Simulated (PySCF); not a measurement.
**C$_{6}$H$_{4}$F$_{3}$NS: density, localisation and related maps**

```xyz
15

F     2.0940    1.3902   -1.1535
C     2.5981    0.5647   -0.2404
F     2.6316   -0.6478   -0.7823
F     3.8404    0.9431    0.0300
S     1.6605    0.5984    1.3157
C     0.0998    0.0422    0.6773
C    -0.8533    0.9497    0.2134
C    -2.0673    0.4512   -0.2477
C    -2.2717   -0.9288   -0.2206
N    -1.3667   -1.7986    0.2206
C    -0.2083   -1.3235    0.6607
H    -0.6367    2.0202    0.2152
H    -2.8456    1.1196   -0.6216
H    -3.2194   -1.3508   -0.5744
H     0.5302   -2.0476    1.0225
```

Geometry: PBE0-D3(BJ)/def2-SVP.

Theory: PySCF 2.14.0, PBE0/def2-SVPD, SCF density, gas phase.

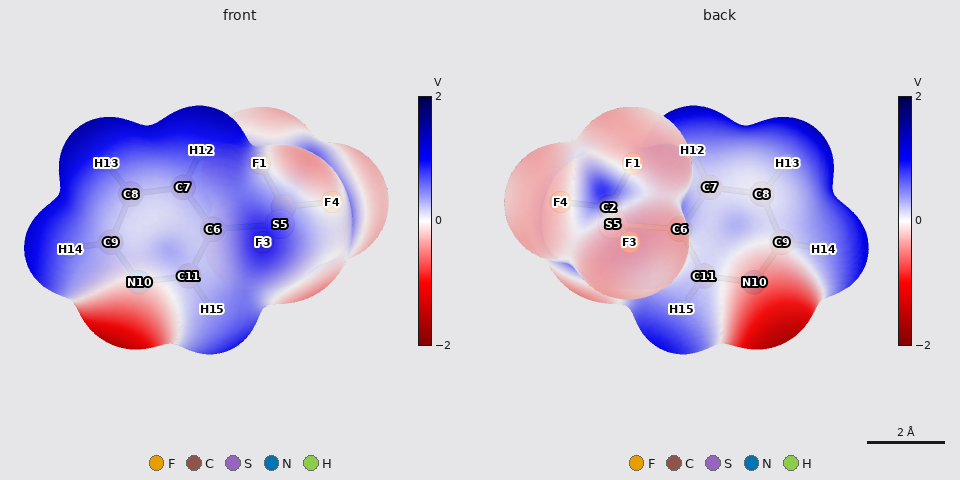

Figure 1. The electrostatic potential painted on the density surface at 0.002 e/bohr³, seen from the front and from behind; the colour scale runs from red (negative) to blue (positive).

Question: Which sites attract a positive test charge, and which a negative one?

Answer: A positive charge is drawn to the negative regions and a negative charge to the positive ones. The most negative region (about −1.5 V) lies over N10, the most positive (about +1.4 V) over H12 and H13. N10 is a likely acceptor of a hydrogen bond.

Question: How polar is the molecule by this calculation?

Answer: Its dipole moment is 2.54 D.

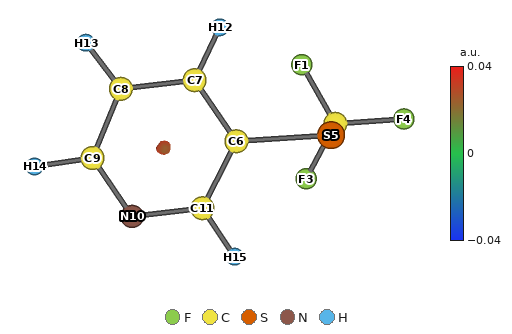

Figure 2. Non-covalent interaction (NCI) plot: the surface where the reduced density gradient is 0.4, for densities under 0.05 a.u., coloured by sign(λ₂)ρ; seen at a tilt.

Question: Identify the weak interactions.

Answer: Inside the ring or cage of C6, C7, C8, C9, N10 and C11: steric crowding (red).

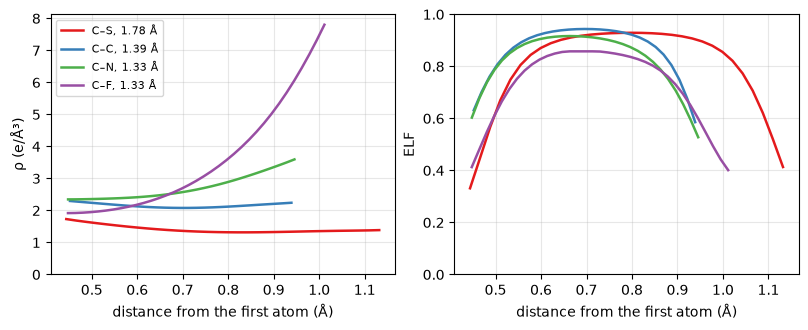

Figure 3. Total electron density and electron localisation function along straight lines between neighbouring atoms. The curves leave out the atomic cores.

Question: Compare the contacts.

Answer: C–S (1.78 Å): ρ at the midpoint is about 1.3 e/Å³; the ELF peaks at about 0.95 between the atoms, as expected for a covalent bond.
C–C (1.39 Å): ρ is about 2.1 e/Å³ halfway; the ELF peaks at about 0.95 between the atoms: a covalent bond.
C–N (1.33 Å): ρ at the midpoint is about 2.5 e/Å³; the ELF peaks at about 0.90 between the atoms: localised, covalent bonding.
C–F (1.33 Å): the density is about 2.5 e/Å³ at the midpoint; the ELF peaks at about 0.85 between the atoms (a shared but strongly polarised pair).

Time and hardware: the TDDFT PBE0/def2-SVPD run behind this (15 atoms in its input) took 94 s on one thread of Arm Neoverse V1, with a peak memory of 1.2 GiB. The host was shared with other jobs, which can slow a run.
